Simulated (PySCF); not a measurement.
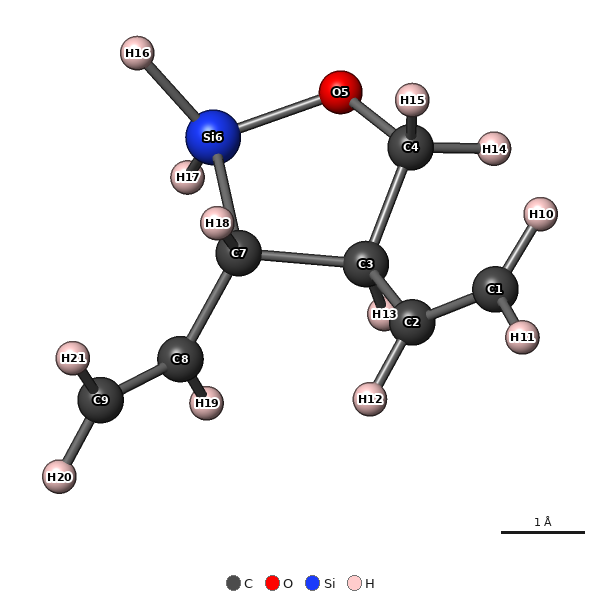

**Figure 1.** The structure as given in the input (ball-and-stick view, seen at a tilt; atoms are numbered from 1 in the order of the input). Bond lengths as drawn: C–C 1.32 to 1.54 Å, C–H 1.08 to 1.10 Å, C–O 1.41 Å, C–Si 1.92 Å, H–Si 1.46 Å and O–Si 1.63 Å.

**C$_{7}$H$_{12}$OSi: NMR shielding calculation**

C$_{7}$H$_{12}$OSi, SMILES C=C[C@@H]1CO[SiH2][C@H]1C=C, computed with GIAO PBE0/6-31G* NMR shielding, non-relativistic, gas phase (PySCF 2.14.0).

The geometry comes from this level: GFN2-xTB. Figures and captions count atoms from 1; the log counts them from 0 in places.

### The input
```
{"job": {"xc": "PBE0", "basis": "6-31G*", "kind": "nmr", "pop": false}, "charge": 0, "multiplicity": 1}
C      2.831967    -0.510555     0.440480
C      1.622075    -0.767439    -0.021035
C      0.600419     0.228936    -0.468797
C      0.942348     1.693805    -0.188825
O     -0.224502     2.473303    -0.328690
Si    -1.620494     1.663181    -0.081002
C     -0.767432    -0.035613     0.195348
C     -1.464980    -1.212644    -0.374497
C     -2.020851    -2.179379     0.335238
H      3.220873     0.489237     0.530558
H      3.494643    -1.303529     0.743995
H      1.283041    -1.793770    -0.099262
H      0.466268     0.119913    -1.553695
H      1.689124     2.081266    -0.886365
H      1.316512     1.809351     0.833963
H     -2.295479     2.148436     1.116706
H     -2.428011     1.729519    -1.292854
H     -0.612307    -0.193010     1.267724
H     -1.517075    -1.240155    -1.456422
H     -2.538508    -3.003151    -0.125685
H     -1.986551    -2.180761     1.412648
```

The first line tells a small driver script what to run in PySCF; the rest is the geometry in Å.

Machine: 1 CPU thread, shared host.

Run as:
```bash
OMP_NUM_THREADS=1 python <driver script> task.json out
```

### What the program printed
```
coarse grid: 17752 points
cycle   1  E = -638.0644882686  dE =  1.267e+00  |g| = 7.255e-01  |ddm| = 4.171e+00
cycle   2  E = -637.9681619028  dE =  9.633e-02  |g| = 1.022e+00  |ddm| = 1.685e+00
cycle   3  E = -638.1767428610  dE = -2.086e-01  |g| = 1.278e-01  |ddm| = 1.090e+00
cycle   4  E = -638.1801647301  dE = -3.422e-03  |g| = 3.443e-02  |ddm| = 1.610e-01
cycle   5  E = -638.1804416347  dE = -2.769e-04  |g| = 1.321e-02  |ddm| = 4.875e-02
cycle   6  E = -638.1804822524  dE = -4.062e-05  |g| = 4.287e-03  |ddm| = 1.626e-02
cycle   7  E = -638.1804870273  dE = -4.775e-06  |g| = 6.817e-04  |ddm| = 4.409e-03
final grid: 166056 points
cycle   8  E = -638.0952907706  dE = -4.366e-05  |g| = 1.028e-02  |ddm| = 3.265e-02
cycle   9  E = -638.0952760537  dE =  1.472e-05  |g| = 1.346e-02  |ddm| = 2.255e-02
cycle  10  E = -638.0953162399  dE = -4.019e-05  |g| = 1.855e-03  |ddm| = 1.343e-02
cycle  11  E = -638.0953169848  dE = -7.449e-07  |g| = 2.563e-04  |ddm| = 1.814e-03
cycle  12  E = -638.0953169955  dE = -1.074e-08  |g| = 1.543e-04  |ddm| = 3.498e-04
cycle  13  E = -638.0953170015  dE = -5.936e-09  |g| = 3.303e-05  |ddm| = 1.724e-04
cycle  14  E = -638.0953170017  dE = -2.674e-10  |g| = 1.013e-05  |ddm| = 4.657e-05
```

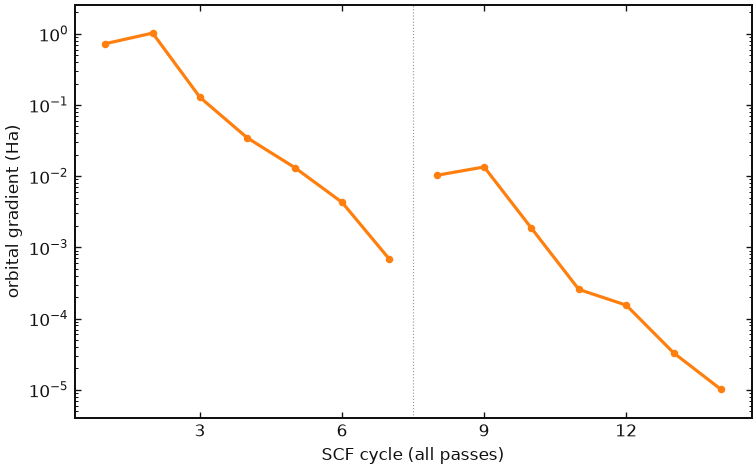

**Figure 2.** Convergence of the self-consistent field: orbital gradient against the SCF cycle. The dotted line marks the change from a coarse to the final integration grid. The first 7 cycles use a coarse grid, the final grid takes over at cycle 8, and the field converges after 14 cycles in all.

```
converged SCF energy = -638.0953170017

GIAO shielding tensors (ppm)
atom      isotropic    diamagn.    paramagn.     s11        s22        s33       span
  0 C       88.876     257.951    -169.075     -7.333     96.015    177.946    185.279
  1 C       64.696     253.995    -189.299    -44.295     66.976    171.407    215.702
  2 C      149.884     247.247     -97.363    136.974    152.693    159.986     23.011
  3 C      126.969     247.146    -120.177     90.942    120.884    169.082     78.140
  4 O      314.083     390.471     -76.388    269.701    296.348    376.201    106.500
  5 Si     395.103     882.689    -487.586    345.363    378.757    461.189    115.827
  6 C      154.066     250.095     -96.029    133.942    154.668    173.588     39.646
  7 C       64.758     253.182    -188.424    -39.558     74.355    159.476    199.033
  8 C       86.604     257.880    -171.276    -13.129    104.844    168.096    181.225
  9 H       27.591      32.617      -5.025     24.751     25.397     32.626      7.875
 10 H       27.317      29.670      -2.353     24.988     26.008     30.956      5.968
 11 H       26.035      31.672      -5.637     23.475     24.218     30.412      6.937
 12 H       29.643      32.710      -3.067     26.936     27.936     34.056      7.120
 13 H       27.826      30.809      -2.982     22.692     28.245     32.541      9.848
 14 H       28.286      32.644      -4.358     22.858     28.270     33.732     10.874
 15 H       27.107      30.160      -3.053     23.659     24.778     32.884      9.225
 16 H       27.238      30.236      -2.998     23.675     25.054     32.985      9.310
 17 H       30.029      34.326      -4.298     27.755     28.817     33.514      5.759
 18 H       26.282      31.251      -4.969     23.986     25.422     29.438      5.452
 19 H       27.406      29.296      -1.890     24.207     26.337     31.674      7.466
 20 H       27.212      32.753      -5.541     23.884     26.240     31.511      7.627
```

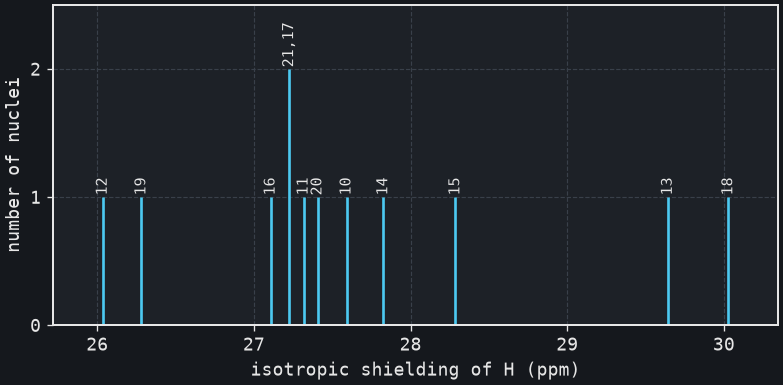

**Figure 3.** Isotropic shieldings of the hydrogen nuclei in this fixed geometry, labelled by atom number; shielding grows to the right, so chemical shift grows to the left. The least shielded is H12 (26.0 ppm), the most shielded H18 (30.0 ppm).

### Results in brief

- outcome: converged
- total energy: −638.095317 hartree
- HOMO: −6.74 eV
- LUMO: 0.42 eV
- dipole moment: 1.13 D
- isotropic shielding, C: 64.7 to 154.1 ppm
- isotropic shielding, O: 314.1 ppm
- isotropic shielding, Si: 395.1 ppm
- isotropic shielding, H: 26.0 to 30.0 ppm
- wall time: 27 s
- peak memory: 0.79 GiB

Hardware: one thread of Arm Neoverse V1. The machine was shared with other jobs.
